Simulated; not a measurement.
# C3H9BO: an energy map over two coordinates

A grid of calculations on C3H9BO, SMILES BCCOC, to see where the energy is lowest and how it rises around there.

Program: an electronic-structure code. Level of theory: RHF/def2-SVP. These are calculated values, not measurements.

## (1) The system as given

SMILES `BCCOC`, 14 atoms, charge 0, spin multiplicity 1.

Atoms are counted from 1 here; the program's logs count them from 0.

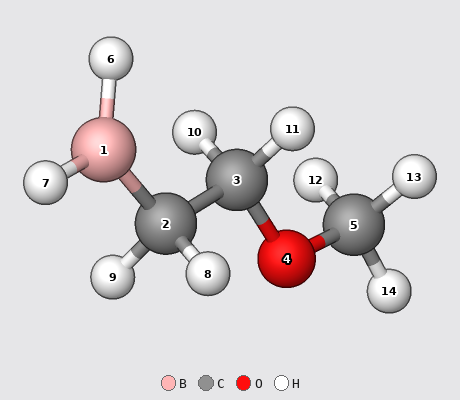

The starting geometry (boron pink, carbon grey, oxygen red, hydrogen white); atoms are numbered from 1 in the order of the file.

As a file:

```mol
C3H9BO
  3D, bonds by distance, orders not assigned

 14 13  0  0  0  0  0  0  0  0999 V2000
   -1.0797    2.0291    1.1121 B   0  0
   -1.0674    0.7612    0.2074 C   0  0
    0.2360   -0.0073    0.0669 C   0  0
    0.0334   -1.1208   -0.7794 O   0  0
    1.1959   -1.8876   -0.9632 C   0  0
   -0.0873    2.4073    1.7138 H   0  0
   -2.1090    2.6692    1.2332 H   0  0
   -1.8749    0.0812    0.5771 H   0  0
   -1.4534    1.0529   -0.8003 H   0  0
    1.0376    0.6590   -0.3458 H   0  0
    0.6020   -0.3395    1.0731 H   0  0
    2.0234   -1.2974   -1.4311 H   0  0
    1.5856   -2.3039   -0.0006 H   0  0
    0.9449   -2.7325   -1.6344 H   0  0
  1  2  8  0
  1  6  8  0
  1  7  8  0
  2  3  8  0
  2  8  8  0
  2  9  8  0
  3  4  8  0
  3 10  8  0
  3 11  8  0
  4  5  8  0
  5 12  8  0
  5 13  8  0
  5 14  8  0
M  END
```

This geometry comes from a loose relaxation at PBE in a small basis, which is not shown.

## (2) Relaxing the molecule

Contents of input.yaml:

```yaml
crystal:
  periodic: [false, false, false]
  atoms:
    - { symbol: B, position_ang: [-1.079749, 2.029071, 1.112086] }
    - { symbol: C, position_ang: [-1.067415, 0.761152, 0.207377] }
    - { symbol: C, position_ang: [0.235951, -0.00726, 0.066866] }
    - { symbol: O, position_ang: [0.03337, -1.120794, -0.779351] }
    - { symbol: C, position_ang: [1.195889, -1.88761, -0.963222] }
    - { symbol: H, position_ang: [-0.087273, 2.407284, 1.71383] }
    - { symbol: H, position_ang: [-2.109035, 2.669152, 1.233179] }
    - { symbol: H, position_ang: [-1.874914, 0.08123, 0.577064] }
    - { symbol: H, position_ang: [-1.453369, 1.05293, -0.800286] }
    - { symbol: H, position_ang: [1.037633, 0.659029, -0.34576] }
    - { symbol: H, position_ang: [0.602025, -0.339525, 1.073069] }
    - { symbol: H, position_ang: [2.023377, -1.297392, -1.431056] }
    - { symbol: H, position_ang: [1.585645, -2.303934, -0.000593] }
    - { symbol: H, position_ang: [0.944865, -2.732532, -1.634404] }
basis:
  gaussian: { orbitals: def2-SVP }
hamiltonian:
  xc: hf
output:
  forces: true
relax:
  f_tol: 0.003
  max_steps: 120
```

On the command line:

```sh
$ dft run input.yaml --threads 1 --pin off --max-ram 2560MiB --backend cpu --events-out ev --progress --plain --runs-dir out
```

The log of the run, shortened:

```text
Warning: RAYON_NUM_THREADS=1 ignored (pool sized by the plan → 1); use --threads N
[...]
Functional definition: HF
[...]
1297 factors; integrals over basis functions are off by at most 2.9e-4 eV
[...]
mean field -5937.20265014 eV, -218.1881730120 hartree, gradient 1.3e-5 eV, S^2 0.000000; 0 other end points of the search recorded, 0 dependent functions left out
[...]
reference -5937.20265014 eV, -218.1881730120 hartree; 20, 20 occupied and 95, 95 virtual orbitals, 1297 factors
relax step   1: F+E_penalty+E_count = -5937.20265014 eV  Δ(F+E_penalty+E_count) = +0.000e0 eV  max|allowed force component| = 1.213e0 eV/Å  Δτ_max = 0.0000 Å  (33 SCF iters, accepted)
[...]
relax step   6: F+E_penalty+E_count = -5937.30082127 eV  Δ(F+E_penalty+E_count) = -3.966e-6 eV  max|allowed force component| = 1.267e-3 eV/Å  Δτ_max = 0.0038 Å  (25 SCF iters, accepted)
[...]
relax step   7: F+E_penalty+E_count = -5937.30082347 eV  Δ(F+E_penalty+E_count) = -2.201e-6 eV  max|allowed force component| = 1.961e-3 eV/Å  Δτ_max = 0.0054 Å  (25 SCF iters, accepted)
1297 factors; integrals over basis functions are off by at most 2.8e-4 eV
mean field -5937.30082347 eV, -218.1917808154 hartree, gradient 1.6e-5 eV, S^2 0.000000; 1 other end points of the search recorded, 0 dependent functions left out
[...]
reference -5937.30082347 eV, -218.1917808154 hartree; 20, 20 occupied and 95, 95 virtual orbitals, 1297 factors
Total energy: -5937.30082347 eV, -218.1917808154 hartree
Atom 0 at    -1.078323     2.029225     1.109989 Å, force     0.001106     0.001961     0.001842 eV/Å
Atom 1 at    -1.072073     0.746193     0.199913 Å, force    -0.001037    -0.000867    -0.000665 eV/Å
Atom 2 at     0.237676    -0.005611     0.073314 Å, force     0.000356     0.000390     0.000166 eV/Å
Atom 3 at     0.065392    -1.105417    -0.759703 Å, force     0.000090    -0.000076     0.000299 eV/Å
Atom 4 at     1.194531    -1.880485    -0.960410 Å, force     0.000318     0.000112    -0.000604 eV/Å
Atom 5 at    -0.096544     2.410202     1.693130 Å, force    -0.000601    -0.000195    -0.000574 eV/Å
Atom 6 at    -2.093022     2.660004     1.236807 Å, force    -0.000718     0.000195     0.000158 eV/Å
Atom 7 at    -1.850256     0.066733     0.570712 Å, force     0.000267    -0.000105     0.000157 eV/Å
Atom 8 at    -1.426405     1.036270    -0.797424 Å, force     0.000277     0.000170    -0.000358 eV/Å
Atom 9 at     1.016785     0.654688    -0.329841 Å, force    -0.000097    -0.000487    -0.000370 eV/Å
Atom 10 at     0.584965    -0.332057     1.062431 Å, force    -0.000123    -0.000650    -0.000810 eV/Å
Atom 11 at     2.004405    -1.306681    -1.425679 Å, force    -0.000153     0.000008     0.000345 eV/Å
Atom 12 at     1.571652    -2.300894    -0.020933 Å, force    -0.000015    -0.000432     0.000075 eV/Å
Atom 13 at     0.928217    -2.701367    -1.623505 Å, force     0.000329    -0.000024     0.000341 eV/Å
Dipole moment:     0.219306    -0.013638     0.058052 e Å
```

Run time: 39 s. Hardware: 1 thread of Arm Neoverse N1, shared host; peak memory 0.23 GiB.

Step by step:

```csv
step,energy from step 1 (eV),largest force component (eV/Å)
1,0.0000,1.2131
2,-0.0910,0.2954
3,-0.0980,0.0550
4,-0.0981,0.0223
5,-0.0982,0.0047
6,-0.0982,0.0013
7,-0.0982,0.0020
```

Close pairs (by a distance rule), those that changed most:

```csv
bond,before (Å),after (Å),change (Å)
C3–H10,1.121,1.098,-0.023
C3–H11,1.121,1.098,-0.023
C3–O4,1.413,1.390,-0.023
C5–H12,1.119,1.096,-0.023
C5–H13,1.119,1.096,-0.023
C2–H8,1.118,1.098,-0.021
O4–C5,1.405,1.384,-0.021
C2–H9,1.118,1.097,-0.020
```

## (3) Setting up the map

The axes are (1) angle C3–O4–C5 (carried through 180): 15 values from 97.4 to 262.6 °; (2) change of the bonds O4–C3, O4–C5, all alike: 15 values from −0.153 to 0.236 Å.

Nothing else is relaxed (all other coordinates rigid). Energies count from the relaxed molecule at the same level. Points are written as (first, second).

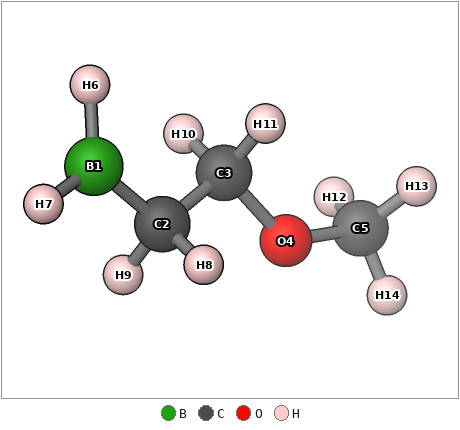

The geometry at (132.8°, 0.153 Å).

Below, 3 of the grid's runs; all are launched alike.

## (4) The run at (132.8°, 0.153 Å)

Contents of input.yaml:

```yaml
crystal:
  periodic: [false, false, false]
  atoms:
    - { symbol: B, position_ang: [-1.602782, 2.050601, 0.963118] }
    - { symbol: C, position_ang: [-1.365693, 0.749447, 0.111509] }
    - { symbol: C, position_ang: [0.029733, 0.158452, 0.125397] }
    - { symbol: O, position_ang: [0.065392, -1.105417, -0.759703] }
    - { symbol: C, position_ang: [1.182894, -2.098147, -1.118333] }
    - { symbol: H, position_ang: [-0.72747, 2.566275, 1.608871] }
    - { symbol: H, position_ang: [-2.692072, 2.557331, 0.978938] }
    - { symbol: H, position_ang: [-2.087462, -0.007236, 0.444982] }
    - { symbol: H, position_ang: [-1.663563, 0.962447, -0.923034] }
    - { symbol: H, position_ang: [0.757501, 0.895208, -0.23941] }
    - { symbol: H, position_ang: [0.325651, -0.091746, 1.152706] }
    - { symbol: H, position_ang: [2.015142, -1.604983, -1.633867] }
    - { symbol: H, position_ang: [1.582594, -2.599357, -0.229171] }
    - { symbol: H, position_ang: [0.76505, -2.853154, -1.781535] }
basis:
  gaussian: { orbitals: def2-SVP }
hamiltonian:
  xc: hf
output:
  forces: true
```

On the command line:

```sh
$ dft run input.yaml --threads 1 --pin off --max-ram 2560MiB --backend cpu --events-out ev --progress --plain --runs-dir out
```

The log of the run, shortened:

```text
Warning: RAYON_NUM_THREADS=1 ignored (pool sized by the plan → 1); use --threads N
[...]
[... 1 set-up line as earlier in the session ...]
[...]
1184 factors; integrals over basis functions are off by at most 1.2e-3 eV
[...]
mean field -5936.21582157 eV, -218.1519077310 hartree, gradient 2.9e-5 eV, S^2 0.000000; 0 other end points of the search recorded, 0 dependent functions left out
[...]
reference -5936.21582157 eV, -218.1519077310 hartree; 20, 20 occupied and 95, 95 virtual orbitals, 1184 factors
Total energy: -5936.21582157 eV, -218.1519077310 hartree
Atom 0 at    -1.602782     2.050601     0.963118 Å, force     0.116825     0.005025     0.040393 eV/Å
Atom 1 at    -1.365693     0.749447     0.111509 Å, force     0.033535    -0.587123    -0.406543 eV/Å
Atom 2 at     0.029733     0.158452     0.125397 Å, force     1.380374    -2.493160    -1.341140 eV/Å
Atom 3 at     0.065392    -1.105417    -0.759703 Å, force     1.053487     0.098197     0.395356 eV/Å
Atom 4 at     1.182894    -2.098147    -1.118333 Å, force    -1.446959     2.846200     1.569723 eV/Å
Atom 5 at    -0.727470     2.566275     1.608871 Å, force    -0.009074     0.004283    -0.000055 eV/Å
Atom 6 at    -2.692072     2.557331     0.978938 Å, force     0.007827    -0.032338    -0.020196 eV/Å
Atom 7 at    -2.087462    -0.007236     0.444982 Å, force    -0.015458     0.026871    -0.007864 eV/Å
Atom 8 at    -1.663563     0.962447    -0.923034 Å, force    -0.023858     0.007203     0.019573 eV/Å
Atom 9 at     0.757501     0.895208    -0.239410 Å, force    -0.074624    -0.332823    -0.154029 eV/Å
Atom 10 at     0.325651    -0.091746     1.152706 Å, force    -0.033909    -0.239972    -0.285906 eV/Å
Atom 11 at     2.015142    -1.604983    -1.633867 Å, force    -0.285095     0.137937     0.104914 eV/Å
Atom 12 at     1.582594    -2.599357    -0.229171 Å, force    -0.248142     0.221359    -0.014018 eV/Å
Atom 13 at     0.765050    -2.853154    -1.781535 Å, force    -0.454928     0.338341     0.099792 eV/Å
Dipole moment:     0.245090     0.000914     0.076315 e Å
```

Run time: 4 s. Hardware: 1 thread of Arm Neoverse N1, shared host; peak memory 0.19 GiB.

Energy on the map's scale: 105 kJ/mol.

## (5) Grid point (121.0°, −0.014 Å)

Contents of input.yaml:

```yaml
crystal:
  periodic: [false, false, false]
  atoms:
    - { symbol: B, position_ang: [-1.250805, 1.992306, 1.030526] }
    - { symbol: C, position_ang: [-1.169865, 0.700165, 0.137066] }
    - { symbol: C, position_ang: [0.170913, -0.001516, 0.055592] }
    - { symbol: O, position_ang: [0.065392, -1.105417, -0.759703] }
    - { symbol: C, position_ang: [1.146592, -1.912645, -0.998023] }
    - { symbol: H, position_ang: [-0.300981, 2.417832, 1.635381] }
    - { symbol: H, position_ang: [-2.292203, 2.584543, 1.121768] }
    - { symbol: H, position_ang: [-1.931231, -0.004768, 0.494999] }
    - { symbol: H, position_ang: [-1.507361, 0.964815, -0.873098] }
    - { symbol: H, position_ang: [0.93484, 0.683938, -0.334418] }
    - { symbol: H, position_ang: [0.503006, -0.302873, 1.057803] }
    - { symbol: H, position_ang: [1.965203, -1.364736, -1.478953] }
    - { symbol: H, position_ang: [1.532519, -2.358999, -0.074221] }
    - { symbol: H, position_ang: [0.830586, -2.714291, -1.662831] }
basis:
  gaussian: { orbitals: def2-SVP }
hamiltonian:
  xc: hf
output:
  forces: true
```

On the command line:

```sh
$ dft run input.yaml --threads 1 --pin off --max-ram 2560MiB --backend cpu --events-out ev --progress --plain --runs-dir out
```

The log of the run, shortened:

```text
Warning: RAYON_NUM_THREADS=1 ignored (pool sized by the plan → 1); use --threads N
[...]
[... 1 set-up line as earlier in the session ...]
[...]
1180 factors; integrals over basis functions are off by at most 1.2e-3 eV
[...]
mean field -5937.26385745 eV, -218.1904223395 hartree, gradient 2.4e-5 eV, S^2 0.000000; 0 other end points of the search recorded, 0 dependent functions left out
[...]
reference -5937.26385745 eV, -218.1904223395 hartree; 20, 20 occupied and 95, 95 virtual orbitals, 1180 factors
Total energy: -5937.26385745 eV, -218.1904223395 hartree
Atom 0 at    -1.250805     1.992306     1.030526 Å, force     0.009542    -0.000406     0.002766 eV/Å
Atom 1 at    -1.169865     0.700165     0.137066 Å, force    -0.006273     0.000369    -0.001403 eV/Å
Atom 2 at     0.170913    -0.001516     0.055592 Å, force     0.467869     0.163926     0.260638 eV/Å
Atom 3 at     0.065392    -1.105417    -0.759703 Å, force    -1.134324    -0.268153    -0.540215 eV/Å
Atom 4 at     1.146592    -1.912645    -0.998023 Å, force     0.522332     0.065909     0.207248 eV/Å
Atom 5 at    -0.300981     2.417832     1.635381 Å, force    -0.002260    -0.000091    -0.001025 eV/Å
Atom 6 at    -2.292203     2.584543     1.121768 Å, force    -0.001795    -0.000705    -0.000804 eV/Å
Atom 7 at    -1.931231    -0.004768     0.494999 Å, force     0.002755    -0.003345    -0.002006 eV/Å
Atom 8 at    -1.507361     0.964815    -0.873098 Å, force     0.002535    -0.003639    -0.001730 eV/Å
Atom 9 at     0.934840     0.683938    -0.334418 Å, force     0.020468     0.053832     0.027462 eV/Å
Atom 10 at     0.503006    -0.302873     1.057803 Å, force     0.013806     0.038539     0.048290 eV/Å
Atom 11 at     1.965203    -1.364736    -1.478953 Å, force     0.058708    -0.020236    -0.013184 eV/Å
Atom 12 at     1.532519    -2.358999    -0.074221 Å, force     0.052165    -0.036076     0.008275 eV/Å
Atom 13 at     0.830586    -2.714291    -1.662831 Å, force    -0.005527     0.010077     0.005688 eV/Å
Dipole moment:     0.198269    -0.024958     0.043530 e Å
```

It took 4 s on 1 thread of Arm Neoverse N1, shared host; peak memory 0.19 GiB.

On the map this point reads 3.6 kJ/mol.

## (6) Grid point (203.6°, −0.069 Å)

Contents of input.yaml:

```yaml
crystal:
  periodic: [false, false, false]
  atoms:
    - { symbol: B, position_ang: [-3.171454, 0.782734, -0.420461] }
    - { symbol: C, position_ang: [-2.10521, -0.289601, -0.853671] }
    - { symbol: C, position_ang: [-0.701528, -0.130102, -0.305112] }
    - { symbol: O, position_ang: [0.065392, -1.105417, -0.759703] }
    - { symbol: C, position_ang: [0.355859, -2.192431, -1.440689] }
    - { symbol: H, position_ang: [-2.904405, 1.694784, 0.318415] }
    - { symbol: H, position_ang: [-4.296453, 0.699453, -0.834008] }
    - { symbol: H, position_ang: [-2.494216, -1.279563, -0.582795] }
    - { symbol: H, position_ang: [-2.070417, -0.309234, -1.950384] }
    - { symbol: H, position_ang: [-0.287639, 0.843493, -0.598964] }
    - { symbol: H, position_ang: [-0.719223, -0.144327, 0.79262] }
    - { symbol: H, position_ang: [1.132843, -2.006765, -2.191319] }
    - { symbol: H, position_ang: [0.700818, -3.001955, -0.787041] }
    - { symbol: H, position_ang: [-0.546214, -2.522605, -1.952271] }
basis:
  gaussian: { orbitals: def2-SVP }
hamiltonian:
  xc: hf
output:
  forces: true
```

On the command line:

```sh
$ dft run input.yaml --threads 1 --pin off --max-ram 2560MiB --backend cpu --events-out ev --progress --plain --runs-dir out
```

The log of the run, shortened:

```text
Warning: RAYON_NUM_THREADS=1 ignored (pool sized by the plan → 1); use --threads N
[...]
[... 1 set-up line as earlier in the session ...]
[...]
1178 factors; integrals over basis functions are off by at most 1.3e-3 eV
[...]
mean field -5935.99874843 eV, -218.1439304402 hartree, gradient 2.5e-5 eV, S^2 0.000000; 0 other end points of the search recorded, 0 dependent functions left out
[...]
reference -5935.99874843 eV, -218.1439304402 hartree; 20, 20 occupied and 95, 95 virtual orbitals, 1178 factors
Total energy: -5935.99874843 eV, -218.1439304402 hartree
Atom 0 at    -3.171454     0.782734    -0.420461 Å, force    -0.114692    -0.024409    -0.053047 eV/Å
Atom 1 at    -2.105210    -0.289601    -0.853671 Å, force    -0.552461     0.499233     0.184315 eV/Å
Atom 2 at    -0.701528    -0.130102    -0.305112 Å, force    -2.197912     0.859194    -0.069811 eV/Å
Atom 3 at     0.065392    -1.105417    -0.759703 Å, force     3.962650     1.019620     1.947281 eV/Å
Atom 4 at     0.355859    -2.192431    -1.440689 Å, force    -0.920915    -1.679688    -1.476532 eV/Å
Atom 5 at    -2.904405     1.694784     0.318415 Å, force     0.014953    -0.010145    -0.002807 eV/Å
Atom 6 at    -4.296453     0.699453    -0.834008 Å, force    -0.031453     0.028106     0.010213 eV/Å
Atom 7 at    -2.494216    -1.279563    -0.582795 Å, force    -0.048268    -0.002988     0.041139 eV/Å
Atom 8 at    -2.070417    -0.309234    -1.950384 Å, force    -0.025862     0.048671    -0.032294 eV/Å
Atom 9 at    -0.287639     0.843493    -0.598964 Å, force    -0.047688    -0.013468     0.032590 eV/Å
Atom 10 at    -0.719223    -0.144327     0.792620 Å, force    -0.026034     0.037242    -0.038646 eV/Å
Atom 11 at     1.132843    -2.006765    -2.191319 Å, force    -0.015765    -0.031911     0.014745 eV/Å
Atom 12 at     0.700818    -3.001955    -0.787041 Å, force     0.000098     0.005593    -0.037585 eV/Å
Atom 13 at    -0.546214    -2.522605    -1.952271 Å, force     0.003349    -0.735051    -0.519560 eV/Å
Dipole moment:    -0.059394    -0.099794    -0.089140 e Å
```

It took 4.2 s on 1 thread of Arm Neoverse N1, shared host; peak memory 0.19 GiB.

On the map this point reads 126 kJ/mol.

[end of part 1 of 2]
